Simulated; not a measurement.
```xyz
7
charge 0, multiplicity 1
F     0.2901    1.8902   -0.2600
C    -0.3741    0.7702    0.2481
Al    0.5251   -0.8866   -0.3339
Cl   -0.3499   -2.6746    0.3353
H    -1.4171    0.8119   -0.0894
H    -0.4034    0.8597    1.3410
H     1.8122   -0.9512   -1.2365
```

What structure does this define?

Formula CH₃AlClF. This geometry has Cs symmetry. Coordination: 1 C tetrahedral; 1 Al trigonal planar.

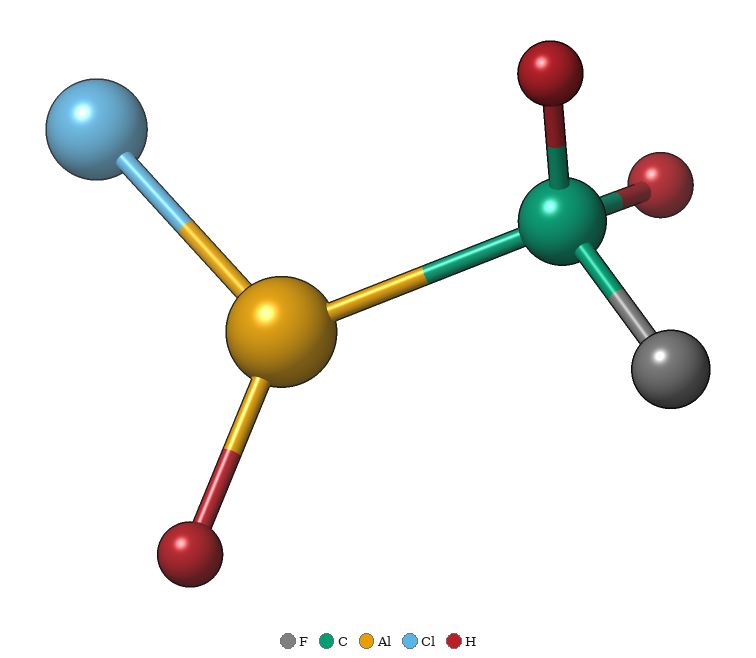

(Drawn from a calculation with the program.)

Run time: the PBE0-D4/def2-TZVPP run behind this (7 atoms in its input) took 2.9 s (wall time) on 2 threads of Arm Neoverse V2. The host was shared, so the time is rough. The program was a development build.
